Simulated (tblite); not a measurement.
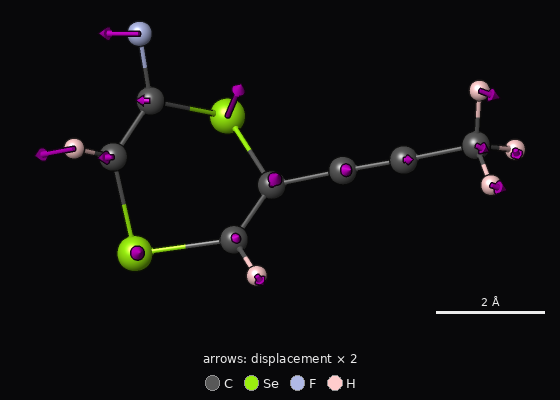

This is a relaxation of C7H5FSe2. The starting structure is drawn; purple arrows show the displacements, 2 times their true length. The two geometries are superimposed by the best rigid fit.

The picture is a ball-and-stick view, seen face on.

All numbers below come from tblite 0.8.0, GFN2-xTB geometry optimisation, gas phase. 

Question: What happened in the run?

Answer: The energy falls by 25.4 kJ/mol in 81 geometry steps. The largest moves after the best rigid fit, 0.55 Å, are those of Se and H atoms. Largest moves by element: Se 0.55 Å, H 0.55 Å, F 0.47 Å, C 0.28 Å. Some distances before and after: Se–Se 3.297 → 3.505 Å, C–Se 1.931 → 1.893 Å, C–Se 1.942 → 1.906 Å, C–C 1.431 → 1.404 Å. Among the angles between lasting bonds that change: C–Se–C 89.9° → 98.3°, F–C–Se 119.0° → 111.8°, C–C–Se 120.1° → 127.2°. The run took 3.7 s on 1 thread of Intel(R) Xeon(R) Processor @ 2.50GHz, with other jobs on the host.
